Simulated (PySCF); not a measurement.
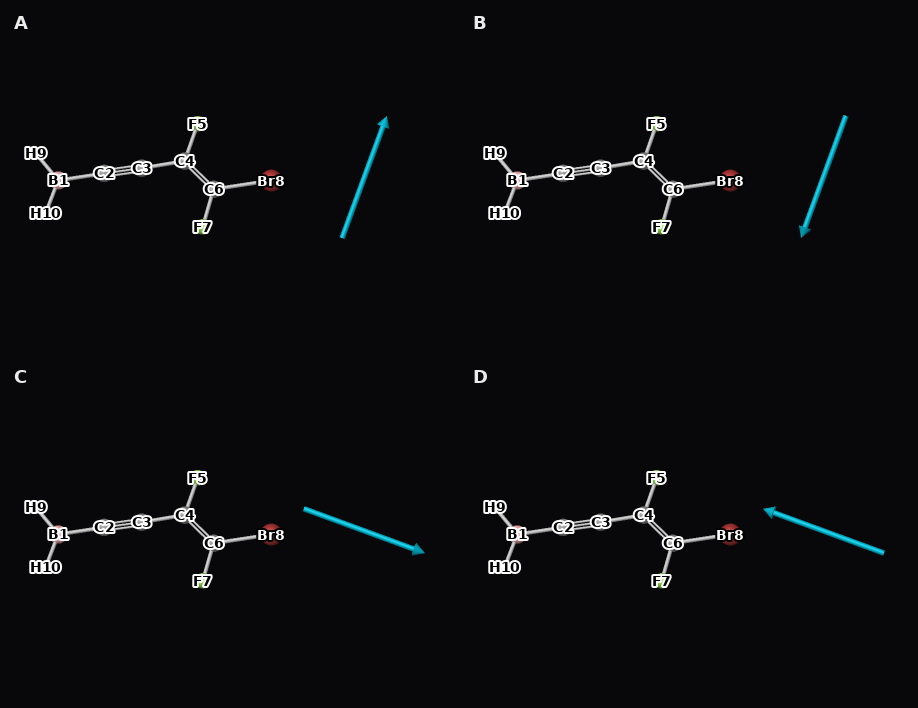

The same molecule four times, each with an arrow. The geometry was computed by an optimisation with GFN2-xTB. No frequency run is at hand to confirm it as a minimum. Method: B3LYP/pcJ-1 (pcSseg-1 on Br), gas phase (PySCF 2.14.0).

Which arrow points along the dipole moment, from the negative to the positive end?

Answer. C. The dipole moment is 1.05 D; it points from the side of H9 to the side of Br8 (the outermost atoms at the two ends).

The geometry is semi-empirical. Around B, Br such bond lengths and angles can be off by a tenth of an ångström or more and by several degrees, and values that hang on the shape move with them.

Time and hardware: the PySCF run behind this (10 atoms in its input) took 2 min (wall time) on one thread of Arm Neoverse N1, with a peak memory of 0.98 GiB. The host was shared with other jobs, which can slow a run.
